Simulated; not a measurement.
# AlB2ClH6Si: molecular dynamics, part 2 of 2

The plan is to follow the molecule's vibrations and see whether its bonds hold. The start is relaxed first. Runs: 40 steps of 2.5 fs at constant energy, with velocities drawn for 3000 K; 250 steps of 0.5 fs under a Langevin thermostat, set from 1000 K to 3000 K by a schedule. SMILES of the start: B[B](Cl)[AlH][SiH3].

UKS PBE-D4/STO-3G. The steps go on from the part before.

### 7 More of the same log: dynamics from the start

Output, continued (excerpt; [...] marks lines left out):

```text
md step    75: t =    37.50 fs  T =   478.5 K (target 1133.0 K)  F+E_penalty+E_count = -28106.07637092 eV  E_kin = 0.680291 eV  (27 SCF iters, 3 dispersion substeps)
[...]
md step    99: t =    49.50 fs  T =   594.0 K (target 1388.3 K)  F+E_penalty+E_count = -28106.16817249 eV  E_kin = 0.844562 eV  (28 SCF iters, 3 dispersion substeps)
[...]
md step   123: t =    61.50 fs  T =   614.6 K (target 1643.6 K)  F+E_penalty+E_count = -28106.11000742 eV  E_kin = 0.873871 eV  (27 SCF iters, 3 dispersion substeps)
[...]
md step   147: t =    73.50 fs  T =   696.9 K (target 1898.9 K)  F+E_penalty+E_count = -28106.22015738 eV  E_kin = 0.990833 eV  (27 SCF iters, 3 dispersion substeps)
[...]
md step   171: t =    85.50 fs  T =   765.9 K (target 2154.3 K)  F+E_penalty+E_count = -28106.15188882 eV  E_kin = 1.089017 eV  (27 SCF iters, 3 dispersion substeps)
md step   172: t =    86.00 fs  T =   757.4 K (target 2164.9 K)  F+E_penalty+E_count = -28106.15425669 eV  E_kin = 1.076864 eV  (28 SCF iters, 3 dispersion substeps)
```

### 8 The output, continued: dynamics from the start

The log, continued (excerpt; [...] marks lines left out):

```text
md step   173: t =    86.50 fs  T =   764.9 K (target 2175.5 K)  F+E_penalty+E_count = -28106.15769381 eV  E_kin = 1.087584 eV  (27 SCF iters, 3 dispersion substeps)
[...]
md step   192: t =    96.00 fs  T =   838.1 K (target 2377.7 K)  F+E_penalty+E_count = -28106.13407127 eV  E_kin = 1.191610 eV  (27 SCF iters, 3 dispersion substeps)
[...]
md step   211: t =   105.50 fs  T =   822.6 K (target 2579.8 K)  F+E_penalty+E_count = -28106.08479249 eV  E_kin = 1.169606 eV  (27 SCF iters, 3 dispersion substeps)
[...]
md step   230: t =   115.00 fs  T =   762.8 K (target 2781.9 K)  F+E_penalty+E_count = -28105.88329983 eV  E_kin = 1.084581 eV  (28 SCF iters, 3 dispersion substeps)
[...]
md step   249: t =   124.50 fs  T =   586.6 K (target 2984.0 K)  F+E_penalty+E_count = -28105.77182790 eV  E_kin = 0.834004 eV  (22 SCF iters, 3 dispersion substeps)
[...]
Atom 1 at     1.105311    -0.271969     1.300589 Å, force    -0.716979     1.687403    -0.987499 eV/Å
Atom 2 at     0.325093    -1.479020     2.324098 Å, force     0.150825    -0.793203     0.759223 eV/Å
Atom 3 at     0.208354    -0.747336    -0.549584 Å, force     0.614039     0.611520     1.668442 eV/Å
Atom 4 at    -1.944990    -0.107544    -0.580857 Å, force    -1.675307    -1.040176    -4.392697 eV/Å
Atom 5 at     0.681352     2.152029     1.278294 Å, force     1.035860    -1.466896    -0.388753 eV/Å
Atom 6 at     2.602186     1.580849     0.465883 Å, force    -2.257194    -0.723117     1.419376 eV/Å
Atom 7 at     1.115276    -1.613397    -1.313313 Å, force     0.301398    -0.660506    -0.928629 eV/Å
Atom 8 at    -2.915782    -0.798100    -1.588618 Å, force     1.461144     0.096764     1.433285 eV/Å
Atom 9 at    -2.020766     1.110388    -1.356113 Å, force     0.317794     0.833963     0.446821 eV/Å
Atom 10 at    -2.746792    -0.001729     0.540439 Å, force    -0.757177     0.340798     1.962585 eV/Å
Dipole moment:     0.037114    -0.219658    -0.391927 e Å
```

Run time: 13 min. Hardware: 1 thread of Arm Neoverse V2, shared host; peak memory 0.12 GiB.

### 9 Frames and traces

The trajectory, every 18 steps (energies from step 0):

```tsv
time (fs)	T (K)	potential energy change (meV/atom)
0.0	909	0.0
9.0	360	78.5
18.0	594	52.1
27.0	657	43.9
36.0	458	75.0
45.0	778	38.2
54.0	518	79.9
63.0	657	65.6
72.0	714	51.5
81.0	690	67.4
90.0	667	71.9
99.0	747	79.7
108.0	948	58.1
117.0	873	79.1
125.0	529	105.9
```

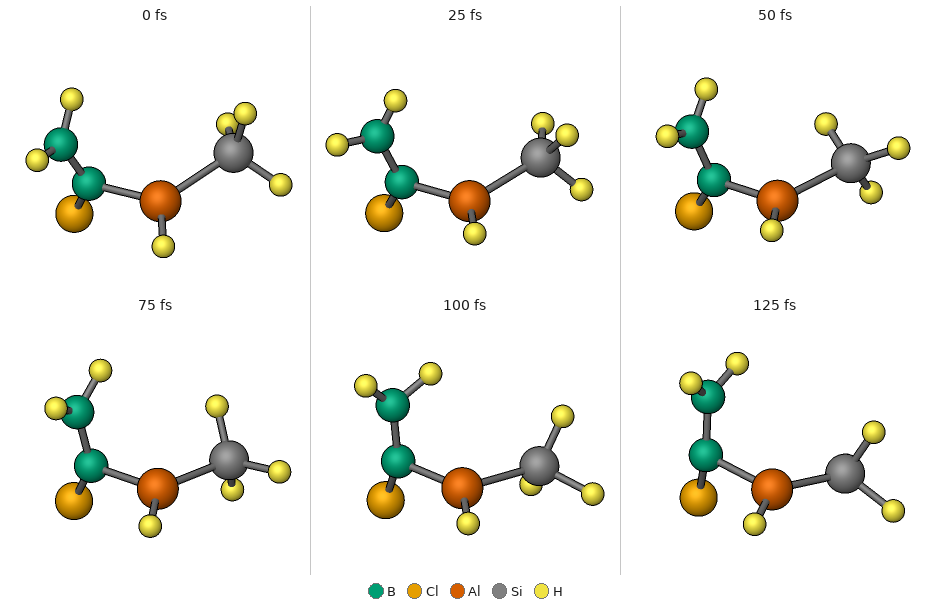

Six frames of the run, seen from a chosen angle. Sticks join atoms within a bonding distance in each frame.

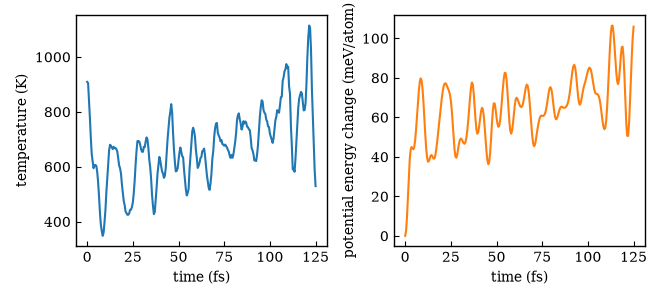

Traces against time; each panel has its own scale.

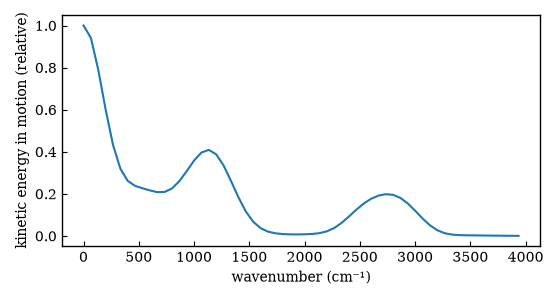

Power spectrum of the mass-weighted velocities; a run of 125 fs resolves no finer than about 530 cm⁻¹.

### 10 Snapshots as a file

Extended XYZ, with forces in eV/Å:

```xyz
11
time_fs=15.5 T=668 dE=0.4304
B     2.076    0.295    1.021   -0.823   -2.291    0.882
B     0.816   -0.725    1.243    1.251    0.549   -1.044
Cl    0.180   -1.720    2.566   -0.205    0.003    0.271
Al   -0.053   -0.808   -0.646   -0.042    0.106    0.852
Si   -1.829    0.597   -0.886   -1.725   -1.213    0.880
H     1.879    1.334    0.629   -0.232    1.841   -0.474
H     3.197   -0.080    0.971   -0.057   -0.155   -0.159
H     0.228   -1.556   -1.908    0.465   -0.405   -0.230
H    -1.431    1.482   -1.899    0.285    1.220   -0.987
H    -2.315    1.376    0.289    0.202   -0.399   -0.699
H    -2.987   -0.170   -1.506    0.882    0.744    0.706
11
time_fs=31.0 T=673 dE=0.5372
B     1.937    0.377    1.046    0.727    2.917   -1.024
B     0.846   -0.690    1.173   -1.661   -1.456    1.528
Cl    0.190   -1.705    2.569    0.369    0.728   -0.960
Al    0.020   -0.818   -0.673    0.132    0.499    0.345
Si   -1.859    0.514   -0.823   -1.401   -0.380    1.271
H     1.818    1.569    0.561    0.264   -2.304    1.145
H     3.030   -0.078    1.103    0.227    0.193   -0.296
H     0.754   -1.405   -1.830    0.020   -0.297   -0.491
H    -1.786    1.324   -1.981    0.117    0.575   -1.047
H    -2.241    1.504    0.253    0.529   -1.001   -0.613
H    -3.066   -0.351   -1.026    0.675    0.527    0.141
11
time_fs=47.0 T=723 dE=0.5400
B     1.861    0.491    1.063    1.081   -2.848   -0.131
B     0.769   -0.701    1.221    1.716    2.085   -1.573
Cl    0.232   -1.671    2.531   -0.698   -1.197    1.473
Al    0.096   -0.814   -0.715   -0.487    0.315   -0.363
Si   -1.906    0.419   -0.799    0.958   -0.434   -1.553
H     1.693    1.599    0.964   -0.720    1.892   -0.117
H     2.998    0.202    0.688   -1.086   -0.006    0.455
H     0.953   -1.435   -1.823   -0.311    0.094    0.189
H    -2.251    1.120   -2.126    0.384   -0.453    1.666
H    -1.704    1.254    0.366   -0.435    0.702   -0.111
H    -3.012   -0.448   -0.480   -0.403   -0.150    0.064
11
time_fs=62.5 T=635 dE=0.7325
B     1.815    0.556    1.036   -1.248    0.488    0.942
B     0.794   -0.548    1.207   -0.187   -2.477    0.739
Cl    0.246   -1.674    2.519    0.005    0.447   -0.652
Al    0.115   -0.788   -0.737   -0.044   -0.198   -0.376
Si   -1.914    0.255   -0.757   -0.898    1.967   -2.140
H     1.240    1.545    1.322    0.481    0.840   -0.464
H     2.793    0.448    0.486    1.592    0.370   -0.677
H     0.864   -1.544   -1.869   -0.337    0.373    0.650
H    -2.569    0.937   -1.969    0.816   -1.386    0.743
H    -1.766    1.514   -0.067    0.286    0.089    0.803
H    -2.988   -0.418   -0.100   -0.466   -0.513    0.432
11
time_fs=78.0 T=641 dE=0.7607
B     1.732    0.758    1.050    0.594    1.988   -1.050
B     0.896   -0.592    1.244    0.273    1.343   -0.778
Cl    0.252   -1.678    2.508    0.190    0.047   -0.113
Al    0.112   -0.773   -0.724    1.364   -1.129    0.475
Si   -1.949    0.163   -0.737    0.453   -0.885    1.001
H     1.317    1.965    0.855   -0.170   -2.362    0.677
H     2.872    0.883    0.582   -0.960   -1.006    0.655
H     0.907   -1.654   -1.758   -0.630    0.732    0.553
H    -2.454    0.007   -2.066   -0.695    0.651   -0.520
H    -1.700    1.479   -0.152   -0.632    0.185   -0.491
H    -2.808   -0.609    0.191    0.214    0.437   -0.411
11
time_fs=94.0 T=729 dE=0.8465
B     1.655    0.933    1.032    1.526   -2.884    1.014
B     1.000   -0.490    1.246   -0.923   -0.268    0.722
Cl    0.269   -1.655    2.468    0.688    0.774   -0.712
Al    0.171   -0.769   -0.623    0.274   -0.146   -0.817
Si   -1.968    0.070   -0.714   -1.042    1.822    1.852
H     0.878    1.702    0.754   -0.649    1.899   -0.455
H     2.857    0.948    0.929   -0.774    0.645   -0.380
H     0.750   -1.543   -1.818   -0.045    0.203    0.429
H    -2.804   -0.179   -1.795   -0.694   -1.203   -1.811
H    -2.384    1.556   -0.717    1.202   -1.355    0.673
H    -2.718   -0.570    0.414    0.438    0.513   -0.515
11
time_fs=109.5 T=960 dE=0.6015
B     1.614    1.022    1.080   -1.886    0.204    0.407
B     0.996   -0.361    1.277    0.354   -0.242    0.027
Cl    0.314   -1.564    2.377   -0.040   -0.402    0.554
Al    0.245   -0.775   -0.570   -2.004    1.101    0.307
Si   -2.022    0.005   -0.655    2.061   -0.754   -0.211
H     0.727    1.833    1.016    0.333   -0.067    0.033
H     2.598    1.367    0.655    1.656    0.368   -0.533
H     0.795   -1.599   -1.666    0.569   -0.464   -0.505
H    -2.564   -0.884   -1.730   -0.376    1.148    0.451
H    -1.968    1.486   -0.803   -0.476   -0.761   -0.494
H    -2.724   -0.226    0.595   -0.191   -0.130   -0.035
11
time_fs=125.0 T=529 dE=1.1649
B     1.519    1.227    1.108    1.526    1.113   -0.992
B     1.105   -0.272    1.301   -0.717    1.687   -0.988
Cl    0.325   -1.479    2.324    0.151   -0.793    0.759
Al    0.208   -0.747   -0.550    0.614    0.612    1.668
Si   -1.945   -0.107   -0.581   -1.675   -1.040   -4.393
H     0.681    2.152    1.278    1.036   -1.467   -0.389
H     2.602    1.581    0.466   -2.257   -0.723    1.419
H     1.115   -1.613   -1.313    0.301   -0.660   -0.929
H    -2.916   -0.798   -1.589    1.461    0.097    1.433
H    -2.021    1.110   -1.356    0.318    0.834    0.447
H    -2.747   -0.002    0.540   -0.757    0.341    1.963
```

Reading of run 2. Under a schedule from 1000 to 3000 K over 125 fs, the atoms average 819 K over the last tenth of the run. Such a rate, of order 10^16 K/s, is far beyond any furnace or quench, and the atoms lag the set-point. The bonding pattern survives the run.

### 11 Outcome

The summary covers parts 1 to 2.

| quantity | value |
| --- | --- |
| relaxation of the start | 24 moves, 1.361 eV lower |
| run 1: length | 40 steps of 2.5 fs |
| run 1: temperature, first and last step | 3000 and 34025 K |
| run 1: temperature, second half | mean 34124 K, from 33577 to 34808 K |
| run 1: potential energy, second half | +1124 meV/atom from this run's first step |
| run 1: largest change of the total energy | 4435.69 meV/atom |
| run 1: bonds formed or broken | 2 |
| run 2: length | 250 steps of 0.5 fs |
| run 2: temperature, first and last step | 909 and 529 K |
| run 2: temperature, second half | mean 745 K, from 516 to 1115 K |
| run 2: potential energy, second half | +72 meV/atom from this run's first step |
| run 2: bonds formed or broken | 0 |

Mean temperatures of the second halves: none that means anything (unstable run), 745 K. Bonds changed in run 1 (an artefact of the unstable or too long step). 125 fs on 11 atoms is far too short and small for converged averages. The nuclei move classically, without zero-point motion, which matters most for hydrogen. The basis is very small, so the numbers are rough.
